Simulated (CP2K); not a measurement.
# CH6B2 (SMILES BBC) at AM1

What is the energy difference between two shapes of CH6B2 at AM1? 

The results are computed with CP2K 2026.2.

1 further run of the same task is left out (it didn't finish).

## Step 1: The system as given

The species is CH6B2 (9 atoms), meant as a singlet with charge 0. SMILES: `BBC`. Geometry: relaxed at GFN2-xTB.

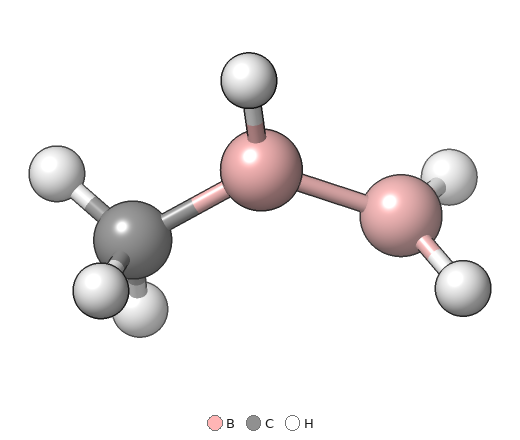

The structure, seen from a chosen angle (boron pink, carbon grey, hydrogen white).

## Step 2: The energy at AM1

The input, run.inp:

```
&GLOBAL
 PROJECT_NAME run
 RUN_TYPE ENERGY
 PRINT_LEVEL MEDIUM
&END GLOBAL

&FORCE_EVAL
 METHOD Quickstep
 &DFT
  CHARGE 0
  MULTIPLICITY 1
  &QS
   METHOD AM1
   EPS_DEFAULT 1.0E-10
   &SE
    &COULOMB
     CUTOFF [angstrom] 50
     RC_RANGE [angstrom] 0
    &END COULOMB
    &EXCHANGE
     CUTOFF [angstrom] 50
     RC_RANGE [angstrom] 0
    &END EXCHANGE
   &END SE
  &END QS
  &POISSON
   PERIODIC NONE
   POISSON_SOLVER ANALYTIC
  &END POISSON
  &SCF
   SCF_GUESS ATOMIC
   EPS_SCF 1.0E-06
   MAX_SCF 50
   &OT ON
    MINIMIZER DIIS
    PRECONDITIONER FULL_ALL
   &END OT
   &OUTER_SCF
    EPS_SCF 1.0E-06
    MAX_SCF 8
   &END OUTER_SCF
  &END SCF
  &PRINT
   &MOMENTS
    PERIODIC F
    REFERENCE COM
    MAX_MOMENT 1
   &END MOMENTS
   &MO_CUBES
    NLUMO 3
    NHOMO -1
    WRITE_CUBE F
   &END MO_CUBES
   &HIRSHFELD OFF
   &END HIRSHFELD
  &END PRINT
 &END DFT
 &SUBSYS
  &CELL
   ABC [angstrom] 10.9 10.8 12.3
   PERIODIC NONE
  &END CELL
  &COORD
   UNIT bohr
   B     -1.2478617     1.4993843    -2.2998345
   B      0.5942055     0.9335625     0.0876455
   C      0.5603227    -1.5931147     1.6930812
   H     -0.7253714     0.9303122    -4.3798749
   H     -3.1935994     2.5467839    -2.0989377
   H      2.1391889     2.4079835     0.7288485
   H     -1.0850807    -2.7877429     1.3954116
   H      2.2186141    -2.6972061     1.1618603
   H      0.7395821    -1.2399438     3.7118190
  &END COORD
  &TOPOLOGY
   &CENTER_COORDINATES
   &END CENTER_COORDINATES
  &END TOPOLOGY
 &END SUBSYS
&END FORCE_EVAL
```

Run with:

```sh
$ OMP_NUM_THREADS=1 cp2k.psmp -i run.inp -o run.out
```

Output:

```text
CP2K| version string:                                       CP2K version 2026.2
[...]
 GLOBAL| Method name                                                        CP2K
[...]
 GLOBAL| Run type                                                         ENERGY
[...]
                             - Atoms:                                          9
[...]
                             - Spherical basis functions:                     18
[...]
 Number of electrons:                                                         16
[...]
     1 OT DIIS     0.15E+00    0.0     0.42327694        -9.6266056978 -9.63E+00
[...]
    48 OT DIIS     0.15E+00    0.0     0.00000098       -12.7907988212 -1.67E-11
  *** SCF run converged in    48 steps ***
  Core-core repulsion energy [eV]:                            671.69258713668262
  Core Hamiltonian energy [eV]:                              -493.50386402167823
  Two-electron integral energy [eV]:                        -1052.48811934371383
  Electronic energy [eV]:                                   -1019.74792369353509
  Total energy [eV]:                                         -348.05533655685258
  Atomic reference energy [eV]:                               349.36453242488767
  Heat of formation [kcal/mol]:                                30.19077632815747
[...]
 SE_DIPOLE| Moment [Debye]         -0.12302461       0.33867839      -0.19754591
 SE_DIPOLE| Derivative [a.u.]       0.00000000       0.00000000       0.00000000
 *** WARNING in qs_scf_post_se.F:140 :: Printing of MO cube files not ***
 *** implemented for Semi-Empirical method.                           ***
 ENERGY| Total FORCE_EVAL ( QS ) energy [hartree]            -12.790798821243790
[...]
```

Wall time 0.56 s (1 thread of Arm Neoverse V2, shared host).

## Step 3: The distorted shape at the same level

The input, mol.inp:

```
&force_eval
   method QUICKSTEP
   &dft
      # Quickstep
      &qs
         method AM1
         eps_default 1.0E-10
         &se
            &coulomb
               cutoff [angstrom] 50
               rc_range [angstrom] 0
            &end coulomb
            &exchange
               cutoff [angstrom] 50
               rc_range [angstrom] 0
            &end exchange
         &end se
      &end qs
      # isolated system
      &poisson
         periodic NONE
         poisson_solver ANALYTIC
      &end poisson
      &scf
         scf_guess ATOMIC
         eps_scf 1.0E-06
         max_scf 50
         &ot
            minimizer DIIS
            preconditioner FULL_ALL
         &end ot
         &outer_scf
            eps_scf 1.0E-06
            max_scf 8
         &end outer_scf
      &end scf
      # extra output
      &print
         &moments
            periodic F
            reference COM
            max_moment 1
         &end moments
         &mo_cubes
            nlumo 3
            nhomo -1
            write_cube F
         &end mo_cubes
         &hirshfeld OFF
         &end hirshfeld
      &end print
   &end dft
   # atoms, cell and kinds
   &subsys
      # vacuum box
      &cell
         abc 10.8 11 12.3
         periodic NONE
      &end cell
      &coord
         UNIT bohr
         B     -1.3600869     1.3964018    -2.2939026
         B      0.6155273     0.8799264     0.0682210
         C      0.3597642    -1.6579418     1.6648903
         H     -0.7086246     1.0912035    -4.4067185
         H     -3.1827183     2.7650284    -1.9966506
         H      2.1746382     2.2675296     0.6901091
         H     -1.1145756    -2.8778129     1.3190137
         H      2.1591236    -2.7563337     1.2666702
         H      0.6932876    -1.3261626     3.7395034
      &end coord
      &topology
         &center_coordinates
         &end center_coordinates
      &end topology
   &end subsys
&end force_eval

&global
   project mol
   run_type ENERGY
   print_level MEDIUM
&end global
```

Run with:

```sh
$ OMP_NUM_THREADS=1 cp2k.psmp -i mol.inp -o mol.out
```

Output:

```text
CP2K| version string:                                       CP2K version 2026.2
[...]
 GLOBAL| Method name                                                        CP2K
[...]
 GLOBAL| Run type                                                         ENERGY
[...]
                             - Atoms:                                          9
[...]
                             - Spherical basis functions:                     18
[...]
 Number of electrons:                                                         16
[...]
     1 OT DIIS     0.15E+00    0.0     0.42694559        -9.6198342893 -9.62E+00
[...]
    46 OT DIIS     0.15E+00    0.0     0.00000094       -12.7768718337 -1.37E-11
  *** SCF run converged in    46 steps ***
  Core-core repulsion energy [eV]:                            669.12211126404645
  Core Hamiltonian energy [eV]:                              -493.30009634096950
  Two-electron integral energy [eV]:                        -1046.99675775009405
  Electronic energy [eV]:                                   -1016.79847521601653
  Total energy [eV]:                                         -347.67636395197002
  Atomic reference energy [eV]:                               349.36453242488767
  Heat of formation [kcal/mol]:                                38.93009290244575
[...]
 SE_DIPOLE| Moment [Debye]         -0.20911070       0.46389484      -0.22017057
 SE_DIPOLE| Derivative [a.u.]       0.00000000       0.00000000       0.00000000
 *** WARNING in qs_scf_post_se.F:140 :: Printing of MO cube files not ***
 *** implemented for Semi-Empirical method.                           ***
 ENERGY| Total FORCE_EVAL ( QS ) energy [hartree]            -12.776871833668284
[...]
```

Wall time 0.59 s (1 thread of Arm Neoverse V2, shared host).

## Step 4: What came out

At AM1:

| quantity | value |
| --- | --- |
| first shape: total energy | -12.79080 Eh |
| first shape: dipole moment | 0.41 D |
| first shape: heat of formation | 30.2 kcal/mol |
| distorted shape: total energy | -12.77687 Eh |
| distorted shape: dipole moment | 0.55 D |
| distorted shape: heat of formation | 38.9 kcal/mol |
| energy change with the atoms displaced | 0.379 eV |

With the atoms displaced the energy rises by 0.38 eV (36.6 kJ/mol). The first shape isn't relaxed at this level, so the change isn't measured from a minimum.
